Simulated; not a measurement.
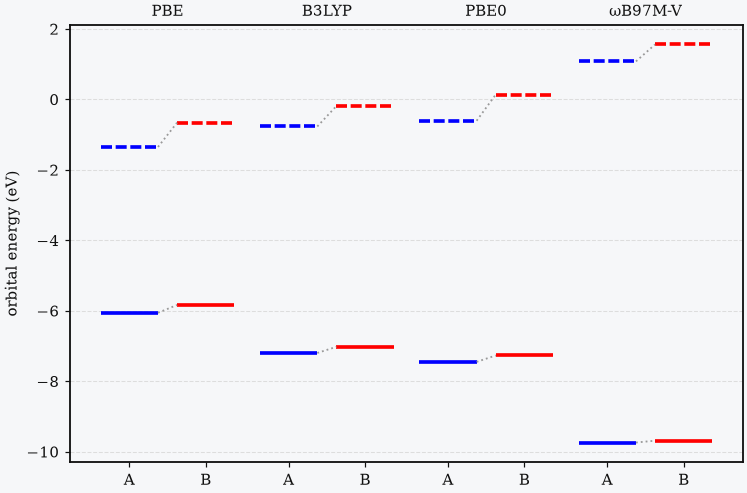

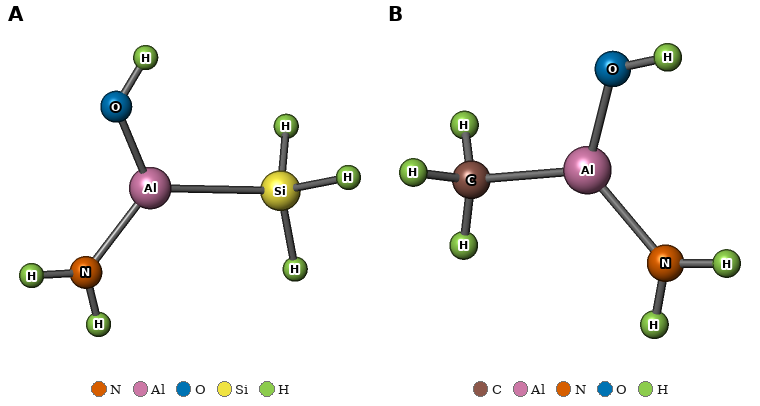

One change: A, AlSiNH₆O (SMILES [NH2][Al]([OH])[SiH3]), becomes B, CH₆AlNO (SMILES [CH3][Al]([NH2])[OH]). SiH₃ on Al is replaced by CH₃. HOMO (solid) and LUMO (dashed) computed in def2-TZVPP at PBE0-D4/def2-TZVP geometries, both minima by their frequencies, gas phase. Empty levels above zero depend strongly on the basis.

### What does the change do to HOMO and LUMO?

PBE: the HOMO rises by 0.22 eV, the LUMO rises by 0.69 eV, and the separation goes from 4.71 to 5.18 eV. B3LYP: the HOMO rises by 0.18 eV, the LUMO rises by 0.58 eV, and the separation goes from 6.43 to 6.83 eV. PBE0: the HOMO rises by 0.18 eV, the LUMO rises by 0.74 eV, and the separation goes from 6.84 to 7.41 eV. ωB97M-V: the HOMO rises by 0.05 eV, the LUMO rises by 0.48 eV, and the separation goes from 10.82 to 11.25 eV.

### Do the functionals agree on the effect?

They agree on the direction for both levels; the HOMO shift lies between 0.05 and 0.22 eV and the LUMO shift between 0.48 and 0.74 eV, while the separations themselves differ by up to 6.1 eV between functionals.
